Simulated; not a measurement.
## Single-point calculation of C3H5Ga (charge −1)

The run: single-point calculation of C3H5Ga, charge −1, multiplicity 2. Method and program: PBE/def2-SVP, UKS.

The geometry was optimised with r2SCAN/def2-SVP.

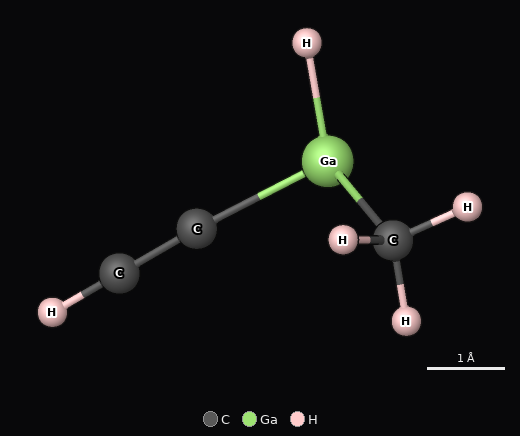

The structure (ball-and-stick view, seen at a tilt). Sticks mark near contacts. Bond lengths as drawn: C–C 1.24 Å, C–Ga 1.99 to 2.03 Å, C–H 1.08 to 1.11 Å and Ga–H 1.61 Å.

**Results in brief**

| quantity | value |
| --- | --- |
| outcome | converged |
| total energy | −2041.320389 hartree |
| basis functions | 99 |
| ⟨S²⟩ | 0.752 |
| SCF solution under orbital rotations | stable |
| hardware | 1 thread of Arm Neoverse V1, 24 GiB of memory available, shared host |
| wall time | 4.5 s |
| peak memory | 0.15 GiB |

**The input**
```yaml
crystal:
  periodic: [false, false, false]
  atoms:
    - {symbol: C, position_ang: [1.498983, 0.788391, -2.139095]}
    - {symbol: C, position_ang: [1.029865, 0.705587, -0.999543]}
    - {symbol: Ga, position_ang: [0.426232, 0.490834, 0.882576]}
    - {symbol: C, position_ang: [-0.982079, -0.971134, 0.971454]}
    - {symbol: H, position_ang: [1.918633, 0.860394, -3.126388]}
    - {symbol: H, position_ang: [-0.102624, 1.902978, 1.451214]}
    - {symbol: H, position_ang: [-0.596841, -1.927818, 0.577169]}
    - {symbol: H, position_ang: [-1.318425, -1.147911, 2.008892]}
    - {symbol: H, position_ang: [-1.873645, -0.701420, 0.373820]}
basis:
  gaussian: {orbitals: def2-SVP}
total_charge: -1
magnetization: {spin_polarized: true, initial_magnetization: 1}
hamiltonian: {xc: {name: PBE}}
```

Command:
```bash
dft run input.yaml --threads 1 --pin off --max-ram 3480MiB --events-out events.jsonl --progress --plain --runs-dir runs
```

**What the program printed**
```
Functional definition: PBE
  name "PBE"
  parameter kappa = 0.804
  parameter beta = 0.06672455060314922
  exchange = pbe_x(kappa = kappa, mu = beta*pi^2/3)
  correlation = pbe_c(beta = beta)
1119 factors; their error is unknown
mean field evaluation 1: about -55539.7458 eV, gradient 4.1e1 eV
mean field evaluation 2: about -55525.1940 eV, gradient 6.7e1 eV
mean field evaluation 4: about -55546.6615 eV, gradient 1.0e1 eV
mean field evaluation 8: about -55547.1986 eV, gradient 2.0e-1 eV
mean field evaluation 16: about -55547.1575 eV, gradient 5.3e-4 eV
mean field -55547.15752091 eV, -2041.3203876778 hartree, gradient 7.0e-5 eV, S^2 0.751859; 0 other end points of the search recorded, 0 dependent functions left out
reference -55547.15755843 eV, -2041.3203890566 hartree; 28, 27 occupied and 71, 72 virtual orbitals, 1119 factors
Total energy: -55547.15755843 eV, -2041.3203890566 hartree
```
